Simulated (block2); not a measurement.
**S2F2 (Thio-thionyl fluoride) at DMRG/STO-3G**

What is the vertical ionisation energy of S2F2 (Thio-thionyl fluoride) at DMRG/STO-3G? Input form: a Python script.

The results are computed with block2 0.5.4.

3 further runs of the same task are left out: 3 set aside as unsound or not needed.

### 1 The system as given

The species is S2F2 (4 atoms), meant as a singlet with charge 0. As SMILES, `FS(F)=S`. Geometry: relaxed at PBE0-D4/def2-TZVP.

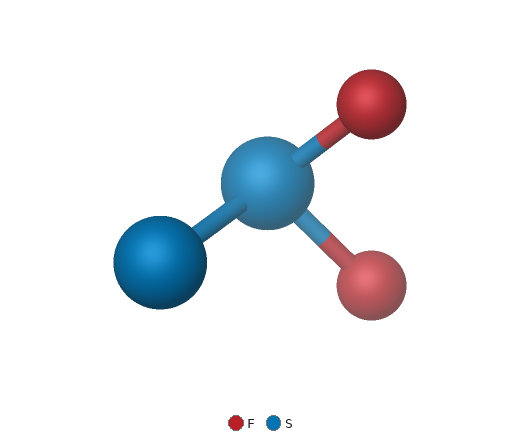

The structure, seen from a chosen angle (fluorine red, sulfur blue).

### 2 A single-point energy at DMRG/STO-3G

The input, run_dmrg.py:

```python
import numpy as np
from pyscf import cc, dft, gto, mp, scf
from pyblock2._pyscf.ao2mo import integrals as itg
from pyblock2.driver.core import DMRGDriver, SymmetryTypes
from scipy.stats import linregress

mol = gto.M(atom="""
F      0.734930     0.336790     1.199050
S     -0.480890    -0.090070     0.240730
F      0.313460    -1.382440    -0.286190
S     -0.567510     1.135710    -1.153590
""", basis="sto-3g", charge=0, verbose=4)
print("nao                      = %d" % (mol.nao))
mf = scf.UHF(mol)
mf.conv_tol = 1e-10
mf.max_cycle = 200
mf.kernel()
if not mf.converged:
    mf = mf.newton().run(mf.mo_coeff, mf.mo_occ)
# make sure the determinant is stable
for _ in range(5):
    mo, _, ok, _ = mf.stability(return_status=True)
    if ok:
        break
    mf.kernel(mf.make_rdm1(mo, mf.mo_occ))
print(f"E(HF)                    = {mf.e_tot:.10f}")
print(f"reference S^2            = {mf.spin_square()[0]:.4f}")
# MP2, CCSD and CCSD(T) with the same frozen core
ref = mf
pt = mp.MP2(ref, frozen=12).run()
mycc = cc.CCSD(ref, frozen=12)
mycc.max_cycle = 150
mycc.kernel()
print(f"E(MP2)                   = {pt.e_tot:.10f}")
if mycc.converged:
    print("E(CCSD)                  = %.10f" % (mycc.e_tot))
    print(f"E(CCSD(T))               = {mycc.e_tot + mycc.ccsd_t():.10f}")
# a few density functionals on the same geometry and basis
ks = dft.UKS(mol, xc="hse06").set(conv_tol=1e-9, verbose=3).run(mf.make_rdm1())
if ks.converged:
    print("E(HSE06)                 = %.8f" % (ks.e_tot))
ks = dft.UKS(mol, xc="revpbe").set(conv_tol=1e-9, verbose=3).run(mf.make_rdm1())
if ks.converged:
    print("E(revPBE)                = %.8f" % (ks.e_tot))
ks = dft.UKS(mol, xc="lda,vwn5").set(conv_tol=1e-9, verbose=3).run(mf.make_rdm1())
if ks.converged:
    print(f"E(SVWN5)                 = {ks.e_tot:.8f}")
ks = dft.UKS(mol, xc="camb3lyp").set(conv_tol=1e-9, verbose=3).run(mf.make_rdm1())
if ks.converged:
    print("E(CAM-B3LYP)             = %.8f" % (ks.e_tot))
ncas, n_elec, spin, ecore, h1e, g2e, orb_sym = itg.get_uhf_integrals(mf, ncore=12, ncas=16, pg_symm=False, g2e_symm=8)
driver = DMRGDriver(scratch="./tmp", symm_type=SymmetryTypes.SZ, stack_mem=1500 << 20, n_threads=1)
driver.initialize_system(n_sites=ncas, n_elec=n_elec, spin=spin, orb_sym=orb_sym)
mpo = driver.get_qc_mpo(h1e=h1e, g2e=g2e, ecore=ecore, iprint=0)
ket = driver.get_random_mps(tag="GS", bond_dim=150, nroots=1)
bond_dims = [150] * 3 + [300] * 4 + [600] * 3
noises = [0.0001] * 3 + [0.0001] * 4 + [1e-05] * 3 + [0]
thrds = [1e-08] * 10
e = driver.dmrg(mpo, ket, n_sweeps=16, tol=1e-06, bond_dims=bond_dims, noises=noises, thrds=thrds, iprint=2)
ms, dws, es = driver.get_dmrg_results()
print("discarded weight         = %.3e" % (dws[-1]))
print("E(final)                 = %.10f" % (e))
dm1 = driver.get_1pdm(ket)
print("NOONs                    =", np.round(np.concatenate([np.linalg.eigvalsh(x)[::-1] for x in dm1]), 5).tolist())
print("single-orbital entropies =", np.round(driver.get_orbital_entropies(ket, orb_type=1), 4).tolist())
print("max block entropy        = %.4f" % (max(driver.get_bipartite_entanglement(ket))))
# extrapolation to zero discarded weight
ket = driver.adjust_mps(ket, dot=2)[0]
back = [360, 300, 240, 180]
driver.dmrg(mpo, ket, n_sweeps=4 * len(back), tol=0, bond_dims=[m for m in back for _ in range(4)], noises=[0] * (4 * len(back)), thrds=[1e-9] * (4 * len(back)), iprint=1)
ms, dws, es = driver.get_dmrg_results()
ms, dws, es = ms[3::4], dws[3::4], np.array(es)[3::4, 0]
fit = linregress(dws, es)
print("bond dimensions          =", np.round(ms, 1).tolist())
print("discarded weights        =", np.round(dws, 12).tolist())
print("E(M)                     =", np.round(es, 9).tolist())
print("E(DW -> 0)               = %.8f" % (fit.intercept))
print("error estimate           = %.3e" % (abs(fit.intercept - es.min()) / 5))
```

Command:

```bash
$ python run_dmrg.py
```

Standard output:

```text
[INPUT] verbose = 4
[INPUT] num. atoms = 4
[INPUT] num. electrons = 50
[INPUT] charge = 0
[INPUT] spin (= nelec alpha-beta = 2S) = 0
[INPUT] symmetry False subgroup None
[INPUT] Mole.unit = angstrom
[INPUT] Symbol           X                Y                Z      unit          X                Y                Z       unit  Magmom
[INPUT]  1 F      0.734930000000   0.336790000000   1.199050000000 AA    1.388816420727   0.636440861492   2.265876109660 Bohr   0.0
[INPUT]  2 S     -0.480890000000  -0.090070000000   0.240730000000 AA   -0.908750396042  -0.170207632040   0.454913769967 Bohr   0.0
[INPUT]  3 F      0.313460000000  -1.382440000000  -0.286190000000 AA    0.592353551006  -2.612432983644  -0.540820719589 Bohr   0.0
[INPUT]  4 S     -0.567510000000   1.135710000000  -1.153590000000 AA   -1.072438472952   2.146180856930  -2.179969160037 Bohr   0.0

[... 234 lines left out ...]
 <-- Site =    3-   4 .. Mmps =  150 Ndav =   3 E =   -982.3579733882 Error = 8.81e-09 FLOPS = 8.28e+09 Tdav = 0.01 T = 0.08
[... 61 lines left out ...]
 --> Site =    1-   2 .. Mmps =   16 Ndav =   1 E =   -982.3587801181 Error = 0.00e+00 FLOPS = 3.43e+09 Tdav = 0.00 T = 0.06
[... 52 lines left out ...]
 --> Site =    6-   7 .. Mmps =  300 Ndav =   3 E =   -982.3588170435 Error = 6.44e-08 FLOPS = 1.68e+10 Tdav = 0.34 T = 0.97
[... 52 lines left out ...]
 --> Site =   11-  12 .. Mmps =  600 Ndav =   1 E =   -982.3588536741 Error = 1.99e-09 FLOPS = 8.89e+09 Tdav = 0.11 T = 1.16
[... 45 lines left out ...]
 --> Site =    9-  10 .. Mmps =  514 Ndav =   1 E =   -982.3588538004 Error = 2.34e-19 FLOPS = 1.58e+10 Tdav = 0.57 T = 2.94
 --> Site =   10-  11 .. Mmps =  416 Ndav =   1 E =   -982.3588538004 Error = 2.42e-19 FLOPS = 1.16e+10 Tdav = 0.22 T = 1.30
 --> Site =   11-  12 .. Mmps =  248 Ndav =   1 E =   -982.3588538004 Error = 2.87e-19 FLOPS = 1.15e+10 Tdav = 0.05 T = 0.53
 --> Site =   12-  13 .. Mmps =  120 Ndav =   1 E =   -982.3588538004 Error = 2.70e-19 FLOPS = 5.71e+09 Tdav = 0.01 T = 0.16
 --> Site =   13-  14 .. Mmps =   50 Ndav =   1 E =   -982.3588538004 Error = 3.92e-20 FLOPS = 3.16e+09 Tdav = 0.00 T = 0.03
 --> Site =   14-  15 .. Mmps =   12 Ndav =   1 E =   -982.3588538004 Error = 8.30e-21 FLOPS = 1.05e+09 Tdav = 0.00 T = 0.00
[... 9 lines left out ...]
E(final)                 = -982.3588538024
[... 37 lines left out ...]
Sweep =   11 | Direction =  forward | Bond dimension =  240 | Noise =  0.00e+00 | Dav threshold =  1.00e-09
Time elapsed =    171.471 | E =    -982.3588077948 | DE = -4.07e-08 | DW = 5.27434e-06

Sweep =   12 | Direction = backward | Bond dimension =  180 | Noise =  0.00e+00 | Dav threshold =  1.00e-09
Time elapsed =    179.691 | E =    -982.3588006084 | DE = 7.19e-06 | DW = 2.78090e-05

Sweep =   13 | Direction =  forward | Bond dimension =  180 | Noise =  0.00e+00 | Dav threshold =  1.00e-09
Time elapsed =    186.833 | E =    -982.3587150321 | DE = 8.56e-05 | DW = 1.94212e-05

Sweep =   14 | Direction = backward | Bond dimension =  180 | Noise =  0.00e+00 | Dav threshold =  1.00e-09
Time elapsed =    193.528 | E =    -982.3587150078 | DE = 2.43e-08 | DW = 1.93836e-05

Sweep =   15 | Direction =  forward | Bond dimension =  180 | Noise =  0.00e+00 | Dav threshold =  1.00e-09
Time elapsed =    200.308 | E =    -982.3587153245 | DE = -3.17e-07 | DW = 1.93354e-05

bond dimensions          = [360, 300, 240, 180]
discarded weights        = [8.14505e-07, 2.32509e-06, 5.274337e-06, 1.9335399e-05]
E(M)                     = [-982.358849474, -982.358839975, -982.358807795, -982.358715324]
E(DW -> 0)               = -982.35885310
error estimate           = 7.256e-07
```

It took 6.6 min on 1 thread of AMD EPYC 9R45 (Zen 5), shared host; peak memory 3.2 GiB.

### 3 The doublet cation: the energy at DMRG/STO-3G

The input, run_dmrg.py:

```python
import numpy as np
from pyscf import cc, dft, gto, mcscf, mp, scf
from pyblock2._pyscf.ao2mo import integrals as itg
from pyblock2.driver.core import DMRGDriver, SymmetryTypes

geom = """
F
S 1 1.605866
F 2 1.605882 1 92.01851
S 2 1.858539 1 107.91931 3 -109.56975
"""
mol = gto.M(
    atom=geom,
    basis="sto-3g",
    charge=1,
    spin=1,
    verbose=3,
)
print("nao = %d" % (mol.nao))
mf = scf.ROHF(mol)
mf.conv_tol = 1e-10
mf.max_cycle = 200
mf.kernel()
if not mf.converged:
    mf = mf.newton().run(mf.mo_coeff, mf.mo_occ)
print(f"reference energy = {mf.e_tot:.10f}")
# MP2, CCSD and CCSD(T) with the same frozen core
ref = scf.UHF(mol).run(mf.make_rdm1(), conv_tol=1e-10)
pt = mp.MP2(ref, frozen=12).run()
mycc = cc.CCSD(ref, frozen=12)
mycc.max_cycle = 150
mycc.kernel()
print(f"MP2 total energy = {pt.e_tot:.10f}")
if mycc.converged:
    print("CCSD total energy = %.10f" % (mycc.e_tot))
    print(f"CCSD(T) total energy = {mycc.e_tot + mycc.ccsd_t():.10f}")
# a few density functionals on the same geometry and basis
ks = dft.UKS(mol, xc="hse06").set(conv_tol=1e-9, verbose=3).run(mf.make_rdm1())
if ks.converged:
    print("E(HSE06) = %.8f" % (ks.e_tot))
ks = dft.UKS(mol, xc="revpbe").set(conv_tol=1e-9, verbose=3).run(mf.make_rdm1())
if ks.converged:
    print(f"E(revPBE) = {ks.e_tot:.8f}")
ks = dft.UKS(mol, xc="lda,vwn5").set(conv_tol=1e-9, verbose=3).run(mf.make_rdm1())
if ks.converged:
    print(f"E(SVWN5) = {ks.e_tot:.8f}")
ks = dft.UKS(mol, xc="camb3lyp").set(conv_tol=1e-9, verbose=3).run(mf.make_rdm1())
if ks.converged:
    print("E(CAM-B3LYP) = %.8f" % (ks.e_tot))
# rotate to MP2 natural orbitals
occ_no, mo = mcscf.addons.make_natural_orbitals(mp.MP2(mf.to_uhf(), frozen=12).run())
mf.mo_coeff = mo
ncas, n_elec, spin, ecore, h1e, g2e, orb_sym = itg.get_rhf_integrals(mf, ncore=12, ncas=16, pg_symm=False, g2e_symm=8)
driver = DMRGDriver(scratch="./tmp", symm_type=SymmetryTypes.SU2, stack_mem=1500 << 20, n_threads=1)
driver.initialize_system(n_sites=ncas, n_elec=n_elec, spin=spin, orb_sym=orb_sym)
mpo = driver.get_qc_mpo(h1e=h1e, g2e=g2e, ecore=ecore, iprint=0)
occs = np.array([1.8] * 12 + [1.0] * 1 + [0.2] * 3)
ket = driver.get_random_mps(tag="GS", bond_dim=50, nroots=1, occs=occs)
bond_dims = [50] * 4 + [100] * 2 + [150] * 3 + [200] * 4
noises = [0.001] * 4 + [0.0001] * 2 + [0.0001] * 3 + [1e-05] * 4 + [0]
thrds = [1e-09] * 13
e = driver.dmrg(mpo, ket, n_sweeps=19, tol=1e-06, bond_dims=bond_dims, noises=noises, thrds=thrds, iprint=1)
ms, dws, es = driver.get_dmrg_results()
print("max discarded weight = %.3e" % (dws[-1]))
print("total energy = %.10f" % (e))
dm1 = driver.get_1pdm(ket)
print("natural occupations =", np.round(np.linalg.eigvalsh(dm1)[::-1], 5).tolist())
c_act = mf.mo_coeff[:, 12:28]
dm_ao = c_act @ dm1 @ c_act.T + 2 * mf.mo_coeff[:, :12] @ mf.mo_coeff[:, :12].T
print("dipole moment (debye) =", np.round(scf.hf.dip_moment(mol, dm_ao, verbose=0), 4).tolist())
print(f"max block entropy = {max(driver.get_bipartite_entanglement(ket)):.4f}")
csf, coef = driver.get_csf_coefficients(ket, cutoff=0.05, iprint=1)
print(f"leading coefficient squared = {np.max(np.abs(coef)) ** 2:.4f}")
# FCI check
ci = mcscf.CASCI(mf, 16, (13, 12))
ci.fix_spin_(ss=0.75)
ci.fcisolver.conv_tol = 1e-10
ci.fcisolver.max_cycle = 200
ci.kernel()
print(f"exact diagonalisation = {ci.e_tot:.10f}")
```

Command:

```bash
$ python run_dmrg.py
```

Standard output:

```text
nao = 28
[... 1 line left out ...]
reference energy = -982.0616493779
[... 4 lines left out ...]
MP2 total energy = -982.1481312331
[... 2 lines left out ...]
CCSD(T) total energy = -982.1846095251
[... 2 lines left out ...]
converged SCF energy = -983.765685394095  <S^2> = 0.75219331  2S+1 = 2.0021921
[... 3 lines left out ...]
converged SCF energy = -983.845075742291  <S^2> = 0.7530914  2S+1 = 2.003089
[... 52 lines left out ...]
max discarded weight = 1.548e-05
total energy = -982.1865412404
natural occupations = [1.99913, 1.9991, 1.99728, 1.99654, 1.99585, 1.99352, 1.9924, 1.99082, 1.98247, 1.96794, 1.94382, 1.92694, 1.00722, 0.08724, 0.07695, 0.0428]
dipole moment (debye) = [7.9807, 2.6536, -0.277]
max block entropy = 0.7295
DTRIE T =      0.002
Number of CSF =         10 (cutoff =      0.05)
Sum of weights of included CSF =    0.924880950510331

CSF          0 222222222222-000  =    0.935524169532224
CSF          1 2222222222+--+-0  =   -0.118721657014364
CSF          2 222222222220-200  =   -0.091364828422802
CSF          3 222222222220-020  =   -0.083589405684944
CSF          4 222222222022-002  =   -0.064757141902726
CSF          5 2222222222-+-+-0  =    0.062904990145888
CSF          6 222222222202-020  =   -0.062819430148912
CSF          7 22222222-222+-00  =   -0.054323892498791
CSF          8 22222222+222--00  =   -0.051351488115546
CSF          9 222222222202-200  =   -0.050606912836560
leading coefficient squared = 0.8752
CASCI E = -982.186644830683  E(CI) = -131.053148265490  S^2 = 0.7500000
exact diagonalisation = -982.1866448307
```

Wall time 94 s (1 thread of AMD EPYC 9R45 (Zen 5), shared host); peak memory 0.64 GiB.

### 4 Summary of results

Level: DMRG/STO-3G, 12 core orbitals frozen.

```
                                          quantity          value
                  run 1, DMRG/STO-3G: total energy  -982.35885 Eh
                      doublet cation: total energy  -982.18654 Eh
vertical ionisation energy (to the doublet cation)       4.689 eV
```

Removing an electron at fixed nuclei costs 4.69 eV (108 kcal/mol). In a minimal basis such a difference can be off by several eV, whatever the method.
